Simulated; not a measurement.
# Molecular dynamics of SiH3Cl2OF (part 1 of 3)

SiH3Cl2OF, computed with RKS LDA/def2-mTZVP.

It belongs to a series of runs on one base structure; here: dynamics from the highest image of the converged band.

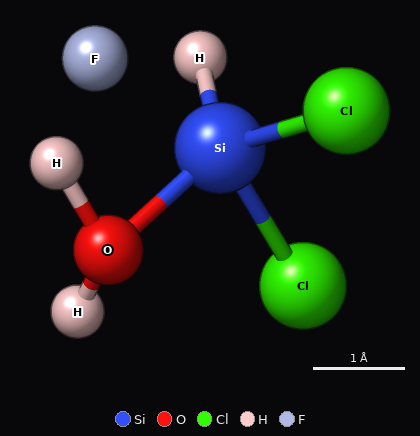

Figure 1. The input geometry (ball-and-stick view, seen at a tilt).

### Input file
```yaml
crystal:
  periodic: [false, false, false]
  atoms:
    - { symbol: Si, position_ang: [-0.384321, -0.364494, -0.277748] }
    - { symbol: O, position_ang: [0.884579, 0.403098, 0.69037] }
    - { symbol: Cl, position_ang: [0.387646, -1.237614, -1.946027] }
    - { symbol: Cl, position_ang: [-0.545711, -1.968511, 1.086774] }
    - { symbol: H, position_ang: [-1.801833, 0.055083, -0.29894] }
    - { symbol: H, position_ang: [0.674133, 1.347318, 0.044194] }
    - { symbol: F, position_ang: [-0.018701, 1.420277, -0.964996] }
    - { symbol: H, position_ang: [0.804208, 0.344844, 1.666373] }
basis:
  gaussian: { orbitals: def2-mTZVP }
hamiltonian:
  xc: lda
md:
  timestep: 0.5
  n_steps: 200
  ensemble: nve
  temperature: 300.0
  initial_velocities: maxwell_boltzmann
  seed: 3653
```

Launched with:
```bash
dft run input.yaml --threads 4 --pin off --max-ram 5120MiB --backend cpu --events-out ev --progress --plain --runs-dir out
```

### What the program printed
```
Engine: dft, aarch64-unknown-linux-gnu
Functional definition: SPW92
  exchange = slater_x
  correlation = pw_c
1099 factors; their error is unknown
mean field evaluation 1: about -37591.5219 eV, gradient 6.1e1 eV
mean field evaluation 2: about -37573.7007 eV, gradient 1.2e2 eV
mean field evaluation 4: about -37597.1501 eV, gradient 7.4e0 eV
mean field evaluation 8: about -37597.2363 eV, gradient 2.1e-1 eV
mean field evaluation 16: about -37597.2157 eV, gradient 1.3e-4 eV
mean field -37597.21566883 eV, -1381.6721915213 hartree, gradient 2.2e-5 eV, S^2 0.000000; 0 other end points of the search recorded, 0 dependent functions left out
the calculation of the forces begins
reference -37597.21570386 eV, -1381.6721928088 hartree; 34, 34 occupied and 84, 84 virtual orbitals, 1099 factors
md step     0: t =     0.00 fs  T =   300.0 K  F+E_penalty+E_count = -37597.21566883 eV  E_kin = 0.232668 eV  conserved = -37596.98300083 eV  (27 SCF iters)
these checks for a lower state are left out or cut short: starts, cluster_reference, orbital_swaps, neighbouring_geometries, increment
1099 factors; their error is unknown
mean field -37597.21282599 eV, -1381.6720870490 hartree, gradient 8.0e-6 eV, S^2 0.000000; 0 other end points of the search recorded, 0 dependent functions left out
the calculation of the forces begins
reference -37597.21286106 eV, -1381.6720883377 hartree; 34, 34 occupied and 84, 84 virtual orbitals, 1099 factors
md step     1: t =     0.50 fs  T =   296.4 K  F+E_penalty+E_count = -37597.21282599 eV  E_kin = 0.229878 eV  conserved = -37596.98294787 eV  (29 SCF iters)
[... from here on the SCF iterations and repeated set-up lines of each step are left out, up to the last step ...]
md step     2: t =     1.00 fs  T =   286.7 K  F+E_penalty+E_count = -37597.20519979 eV  E_kin = 0.222382 eV  conserved = -37596.98281800 eV  (29 SCF iters)
md step     3: t =     1.50 fs  T =   273.5 K  F+E_penalty+E_count = -37597.19481688 eV  E_kin = 0.212150 eV  conserved = -37596.98266705 eV  (29 SCF iters)
md step     4: t =     2.00 fs  T =   259.8 K  F+E_penalty+E_count = -37597.18405641 eV  E_kin = 0.201510 eV  conserved = -37596.98254626 eV  (29 SCF iters)
md step     5: t =     2.50 fs  T =   248.0 K  F+E_penalty+E_count = -37597.17483288 eV  E_kin = 0.192343 eV  conserved = -37596.98248940 eV  (29 SCF iters)
md step     6: t =     3.00 fs  T =   239.2 K  F+E_penalty+E_count = -37597.16804762 eV  E_kin = 0.185539 eV  conserved = -37596.98250845 eV  (29 SCF iters)
md step     7: t =     3.50 fs  T =   233.1 K  F+E_penalty+E_count = -37597.16339390 eV  E_kin = 0.180801 eV  conserved = -37596.98259278 eV  (29 SCF iters)
md step     8: t =     4.00 fs  T =   228.0 K  F+E_penalty+E_count = -37597.15953311 eV  E_kin = 0.176822 eV  conserved = -37596.98271068 eV  (29 SCF iters)
md step     9: t =     4.50 fs  T =   221.5 K  F+E_penalty+E_count = -37597.15461742 eV  E_kin = 0.171804 eV  conserved = -37596.98281298 eV  (30 SCF iters)
md step    10: t =     5.00 fs  T =   211.7 K  F+E_penalty+E_count = -37597.14707052 eV  E_kin = 0.164223 eV  conserved = -37596.98284777 eV  (30 SCF iters)
md step    11: t =     5.50 fs  T =   198.1 K  F+E_penalty+E_count = -37597.13639175 eV  E_kin = 0.153607 eV  conserved = -37596.98278480 eV  (29 SCF iters)
md step    12: t =     6.00 fs  T =   181.8 K  F+E_penalty+E_count = -37597.12359911 eV  E_kin = 0.140958 eV  conserved = -37596.98264072 eV  (29 SCF iters)
md step    13: t =     6.50 fs  T =   165.6 K  F+E_penalty+E_count = -37597.11093306 eV  E_kin = 0.128447 eV  conserved = -37596.98248574 eV  (30 SCF iters)
md step    14: t =     7.00 fs  T =   152.6 K  F+E_penalty+E_count = -37597.10077293 eV  E_kin = 0.118365 eV  conserved = -37596.98240767 eV  (30 SCF iters)
md step    15: t =     7.50 fs  T =   144.2 K  F+E_penalty+E_count = -37597.09431195 eV  E_kin = 0.111859 eV  conserved = -37596.98245258 eV  (30 SCF iters)
md step    16: t =     8.00 fs  T =   139.6 K  F+E_penalty+E_count = -37597.09086799 eV  E_kin = 0.108278 eV  conserved = -37596.98258955 eV  (30 SCF iters)
md step    17: t =     8.50 fs  T =   136.2 K  F+E_penalty+E_count = -37597.08834250 eV  E_kin = 0.105609 eV  conserved = -37596.98273347 eV  (29 SCF iters)
md step    18: t =     9.00 fs  T =   131.1 K  F+E_penalty+E_count = -37597.08449906 eV  E_kin = 0.101695 eV  conserved = -37596.98280403 eV  (28 SCF iters)
md step    19: t =     9.50 fs  T =   123.0 K  F+E_penalty+E_count = -37597.07819684 eV  E_kin = 0.095427 eV  conserved = -37596.98276986 eV  (29 SCF iters)
md step    20: t =    10.00 fs  T =   112.5 K  F+E_penalty+E_count = -37597.06990350 eV  E_kin = 0.087250 eV  conserved = -37596.98265319 eV  (29 SCF iters)
md step    21: t =    10.50 fs  T =   101.7 K  F+E_penalty+E_count = -37597.06139038 eV  E_kin = 0.078885 eV  conserved = -37596.98250561 eV  (29 SCF iters)
md step    22: t =    11.00 fs  T =    93.6 K  F+E_penalty+E_count = -37597.05494493 eV  E_kin = 0.072563 eV  conserved = -37596.98238166 eV  (29 SCF iters)
md step    23: t =    11.50 fs  T =    90.5 K  F+E_penalty+E_count = -37597.05251057 eV  E_kin = 0.070189 eV  conserved = -37596.98232178 eV  (29 SCF iters)
md step    24: t =    12.00 fs  T =    93.7 K  F+E_penalty+E_count = -37597.05503485 eV  E_kin = 0.072690 eV  conserved = -37596.98234530 eV  (29 SCF iters)
md step    25: t =    12.50 fs  T =   102.8 K  F+E_penalty+E_count = -37597.06215557 eV  E_kin = 0.079707 eV  conserved = -37596.98244848 eV  (30 SCF iters)
md step    26: t =    13.00 fs  T =   115.6 K  F+E_penalty+E_count = -37597.07226568 eV  E_kin = 0.089661 eV  conserved = -37596.98260447 eV  (30 SCF iters)
md step    27: t =    13.50 fs  T =   129.2 K  F+E_penalty+E_count = -37597.08295549 eV  E_kin = 0.100189 eV  conserved = -37596.98276604 eV  (30 SCF iters)
md step    28: t =    14.00 fs  T =   140.4 K  F+E_penalty+E_count = -37597.09177320 eV  E_kin = 0.108897 eV  conserved = -37596.98287612 eV  (30 SCF iters)
md step    29: t =    14.50 fs  T =   147.3 K  F+E_penalty+E_count = -37597.09711926 eV  E_kin = 0.114229 eV  conserved = -37596.98289038 eV  (28 SCF iters)
md step    30: t =    15.00 fs  T =   149.7 K  F+E_penalty+E_count = -37597.09891392 eV  E_kin = 0.116108 eV  conserved = -37596.98280622 eV  (29 SCF iters)
md step    31: t =    15.50 fs  T =   149.5 K  F+E_penalty+E_count = -37597.09860017 eV  E_kin = 0.115921 eV  conserved = -37596.98267871 eV  (29 SCF iters)
md step    32: t =    16.00 fs  T =   149.2 K  F+E_penalty+E_count = -37597.09828160 eV  E_kin = 0.115685 eV  conserved = -37596.98259668 eV  (29 SCF iters)
md step    33: t =    16.50 fs  T =   150.6 K  F+E_penalty+E_count = -37597.09938792 eV  E_kin = 0.116769 eV  conserved = -37596.98261941 eV  (29 SCF iters)
md step    34: t =    17.00 fs  T =   153.5 K  F+E_penalty+E_count = -37597.10178751 eV  E_kin = 0.119061 eV  conserved = -37596.98272651 eV  (29 SCF iters)
md step    35: t =    17.50 fs  T =   156.3 K  F+E_penalty+E_count = -37597.10407893 eV  E_kin = 0.121250 eV  conserved = -37596.98282910 eV  (29 SCF iters)
md step    36: t =    18.00 fs  T =   157.4 K  F+E_penalty+E_count = -37597.10489369 eV  E_kin = 0.122056 eV  conserved = -37596.98283724 eV  (30 SCF iters)
md step    37: t =    18.50 fs  T =   156.7 K  F+E_penalty+E_count = -37597.10422687 eV  E_kin = 0.121502 eV  conserved = -37596.98272535 eV  (30 SCF iters)
md step    38: t =    19.00 fs  T =   156.4 K  F+E_penalty+E_count = -37597.10383297 eV  E_kin = 0.121287 eV  conserved = -37596.98254617 eV  (28 SCF iters)
md step    39: t =    19.50 fs  T =   160.0 K  F+E_penalty+E_count = -37597.10646021 eV  E_kin = 0.124067 eV  conserved = -37596.98239281 eV  (30 SCF iters)
md step    40: t =    20.00 fs  T =   170.3 K  F+E_penalty+E_count = -37597.11445911 eV  E_kin = 0.132115 eV  conserved = -37596.98234443 eV  (30 SCF iters)
md step    41: t =    20.50 fs  T =   188.4 K  F+E_penalty+E_count = -37597.12857567 eV  E_kin = 0.146146 eV  conserved = -37596.98242923 eV  (30 SCF iters)
md step    42: t =    21.00 fs  T =   212.6 K  F+E_penalty+E_count = -37597.14749575 eV  E_kin = 0.164875 eV  conserved = -37596.98262099 eV  (30 SCF iters)
md step    43: t =    21.50 fs  T =   239.0 K  F+E_penalty+E_count = -37597.16822135 eV  E_kin = 0.185362 eV  conserved = -37596.98285966 eV  (30 SCF iters)
md step    44: t =    22.00 fs  T =   262.9 K  F+E_penalty+E_count = -37597.18699534 eV  E_kin = 0.203921 eV  conserved = -37596.98307475 eV  (30 SCF iters)
md step    45: t =    22.50 fs  T =   280.1 K  F+E_penalty+E_count = -37597.20041879 eV  E_kin = 0.217217 eV  conserved = -37596.98320185 eV  (30 SCF iters)
md step    46: t =    23.00 fs  T =   287.9 K  F+E_penalty+E_count = -37597.20649856 eV  E_kin = 0.223306 eV  conserved = -37596.98319217 eV  (30 SCF iters)
md step    47: t =    23.50 fs  T =   286.7 K  F+E_penalty+E_count = -37597.20542168 eV  E_kin = 0.222392 eV  conserved = -37596.98303009 eV  (30 SCF iters)
md step    48: t =    24.00 fs  T =   279.8 K  F+E_penalty+E_count = -37597.19976881 eV  E_kin = 0.217014 eV  conserved = -37596.98275520 eV  (29 SCF iters)
md step    49: t =    24.50 fs  T =   272.6 K  F+E_penalty+E_count = -37597.19385522 eV  E_kin = 0.211390 eV  conserved = -37596.98246570 eV  (30 SCF iters)
md step    50: t =    25.00 fs  T =   270.7 K  F+E_penalty+E_count = -37597.19219425 eV  E_kin = 0.209915 eV  conserved = -37596.98227929 eV  (30 SCF iters)
md step    51: t =    25.50 fs  T =   277.8 K  F+E_penalty+E_count = -37597.19769625 eV  E_kin = 0.215431 eV  conserved = -37596.98226563 eV  (30 SCF iters)
md step    52: t =    26.00 fs  T =   294.2 K  F+E_penalty+E_count = -37597.21060777 eV  E_kin = 0.228203 eV  conserved = -37596.98240470 eV  (30 SCF iters)
md step    53: t =    26.50 fs  T =   317.4 K  F+E_penalty+E_count = -37597.22880112 eV  E_kin = 0.246190 eV  conserved = -37596.98261074 eV  (30 SCF iters)
md step    54: t =    27.00 fs  T =   343.3 K  F+E_penalty+E_count = -37597.24906721 eV  E_kin = 0.266270 eV  conserved = -37596.98279732 eV  (30 SCF iters)
md step    55: t =    27.50 fs  T =   368.2 K  F+E_penalty+E_count = -37597.26845321 eV  E_kin = 0.285527 eV  conserved = -37596.98292662 eV  (30 SCF iters)
md step    56: t =    28.00 fs  T =   389.3 K  F+E_penalty+E_count = -37597.28491521 eV  E_kin = 0.301908 eV  conserved = -37596.98300735 eV  (30 SCF iters)
md step    57: t =    28.50 fs  T =   405.1 K  F+E_penalty+E_count = -37597.29726323 eV  E_kin = 0.314202 eV  conserved = -37596.98306147 eV  (28 SCF iters)
md step    58: t =    29.00 fs  T =   414.9 K  F+E_penalty+E_count = -37597.30486562 eV  E_kin = 0.321774 eV  conserved = -37596.98309155 eV  (30 SCF iters)
md step    59: t =    29.50 fs  T =   418.4 K  F+E_penalty+E_count = -37597.30760143 eV  E_kin = 0.324532 eV  conserved = -37596.98306972 eV  (30 SCF iters)
md step    60: t =    30.00 fs  T =   416.8 K  F+E_penalty+E_count = -37597.30621557 eV  E_kin = 0.323254 eV  conserved = -37596.98296158 eV  (30 SCF iters)
md step    61: t =    30.50 fs  T =   412.6 K  F+E_penalty+E_count = -37597.30273526 eV  E_kin = 0.319963 eV  conserved = -37596.98277219 eV  (30 SCF iters)
md step    62: t =    31.00 fs  T =   409.6 K  F+E_penalty+E_count = -37597.30028585 eV  E_kin = 0.317707 eV  conserved = -37596.98257871 eV  (30 SCF iters)
md step    63: t =    31.50 fs  T =   411.8 K  F+E_penalty+E_count = -37597.30189359 eV  E_kin = 0.319397 eV  conserved = -37596.98249618 eV  (30 SCF iters)
md step    64: t =    32.00 fs  T =   420.6 K  F+E_penalty+E_count = -37597.30881522 eV  E_kin = 0.326233 eV  conserved = -37596.98258204 eV  (29 SCF iters)
md step    65: t =    32.50 fs  T =   434.5 K  F+E_penalty+E_count = -37597.31974920 eV  E_kin = 0.336977 eV  conserved = -37596.98277249 eV  (30 SCF iters)
md step    66: t =    33.00 fs  T =   449.8 K  F+E_penalty+E_count = -37597.33176544 eV  E_kin = 0.348825 eV  conserved = -37596.98294085 eV  (30 SCF iters)
md step    67: t =    33.50 fs  T =   463.1 K  F+E_penalty+E_count = -37597.34214328 eV  E_kin = 0.359130 eV  conserved = -37596.98301337 eV  (30 SCF iters)
md step    68: t =    34.00 fs  T =   472.5 K  F+E_penalty+E_count = -37597.34949296 eV  E_kin = 0.366480 eV  conserved = -37596.98301290 eV  (30 SCF iters)
md step    69: t =    34.50 fs  T =   477.8 K  F+E_penalty+E_count = -37597.35352586 eV  E_kin = 0.370529 eV  conserved = -37596.98299652 eV  (30 SCF iters)
md step    70: t =    35.00 fs  T =   478.8 K  F+E_penalty+E_count = -37597.35430283 eV  E_kin = 0.371323 eV  conserved = -37596.98298029 eV  (30 SCF iters)
md step    71: t =    35.50 fs  T =   475.9 K  F+E_penalty+E_count = -37597.35200639 eV  E_kin = 0.369072 eV  conserved = -37596.98293442 eV  (30 SCF iters)
md step    72: t =    36.00 fs  T =   470.0 K  F+E_penalty+E_count = -37597.34735002 eV  E_kin = 0.364521 eV  conserved = -37596.98282903 eV  (30 SCF iters)
md step    73: t =    36.50 fs  T =   463.3 K  F+E_penalty+E_count = -37597.34198620 eV  E_kin = 0.359313 eV  conserved = -37596.98267273 eV  (30 SCF iters)
md step    74: t =    37.00 fs  T =   458.8 K  F+E_penalty+E_count = -37597.33835745 eV  E_kin = 0.355845 eV  conserved = -37596.98251264 eV  (30 SCF iters)
md step    75: t =    37.50 fs  T =   459.7 K  F+E_penalty+E_count = -37597.33896366 eV  E_kin = 0.356551 eV  conserved = -37596.98241243 eV  (30 SCF iters)
md step    76: t =    38.00 fs  T =   468.0 K  F+E_penalty+E_count = -37597.34537494 eV  E_kin = 0.362948 eV  conserved = -37596.98242739 eV  (28 SCF iters)
md step    77: t =    38.50 fs  T =   483.3 K  F+E_penalty+E_count = -37597.35737628 eV  E_kin = 0.374790 eV  conserved = -37596.98258633 eV  (30 SCF iters)
md step    78: t =    39.00 fs  T =   502.5 K  F+E_penalty+E_count = -37597.37255485 eV  E_kin = 0.389681 eV  conserved = -37596.98287373 eV  (31 SCF iters)
md step    79: t =    39.50 fs  T =   520.1 K  F+E_penalty+E_count = -37597.38660602 eV  E_kin = 0.403393 eV  conserved = -37596.98321299 eV  (31 SCF iters)
md step    80: t =    40.00 fs  T =   530.1 K  F+E_penalty+E_count = -37597.39459075 eV  E_kin = 0.411127 eV  conserved = -37596.98346383 eV  (29 SCF iters)
md step    81: t =    40.50 fs  T =   528.2 K  F+E_penalty+E_count = -37597.39311329 eV  E_kin = 0.409649 eV  conserved = -37596.98346458 eV  (28 SCF iters)
md step    82: t =    41.00 fs  T =   515.2 K  F+E_penalty+E_count = -37597.38269141 eV  E_kin = 0.399552 eV  conserved = -37596.98313907 eV  (29 SCF iters)
md step    83: t =    41.50 fs  T =   497.8 K  F+E_penalty+E_count = -37597.36870915 eV  E_kin = 0.386097 eV  conserved = -37596.98261250 eV  (30 SCF iters)
md step    84: t =    42.00 fs  T =   486.3 K  F+E_penalty+E_count = -37597.35937074 eV  E_kin = 0.377178 eV  conserved = -37596.98219289 eV  (29 SCF iters)
md step    85: t =    42.50 fs  T =   488.6 K  F+E_penalty+E_count = -37597.36108169 eV  E_kin = 0.378925 eV  conserved = -37596.98215653 eV  (29 SCF iters)
md step    86: t =    43.00 fs  T =   505.3 K  F+E_penalty+E_count = -37597.37439249 eV  E_kin = 0.391872 eV  conserved = -37596.98252069 eV  (29 SCF iters)
md step    87: t =    43.50 fs  T =   529.5 K  F+E_penalty+E_count = -37597.39371163 eV  E_kin = 0.410660 eV  conserved = -37596.98305208 eV  (28 SCF iters)
md step    88: t =    44.00 fs  T =   550.9 K  F+E_penalty+E_count = -37597.41073340 eV  E_kin = 0.427264 eV  conserved = -37596.98346954 eV  (30 SCF iters)
md step    89: t =    44.50 fs  T =   561.0 K  F+E_penalty+E_count = -37597.41872490 eV  E_kin = 0.435113 eV  conserved = -37596.98361145 eV  (30 SCF iters)
md step    90: t =    45.00 fs  T =   556.6 K  F+E_penalty+E_count = -37597.41514028 eV  E_kin = 0.431673 eV  conserved = -37596.98346708 eV  (29 SCF iters)
md step    91: t =    45.50 fs  T =   540.0 K  F+E_penalty+E_count = -37597.40194307 eV  E_kin = 0.418817 eV  conserved = -37596.98312561 eV  (30 SCF iters)
```

The LDA/def2-mTZVP dynamics run behind this (8 atoms in its input) took 3.7 min (wall time) on 4 threads of Arm Neoverse N1, with a peak memory of 0.17 GiB. The host was shared with other jobs. The program was a development build.
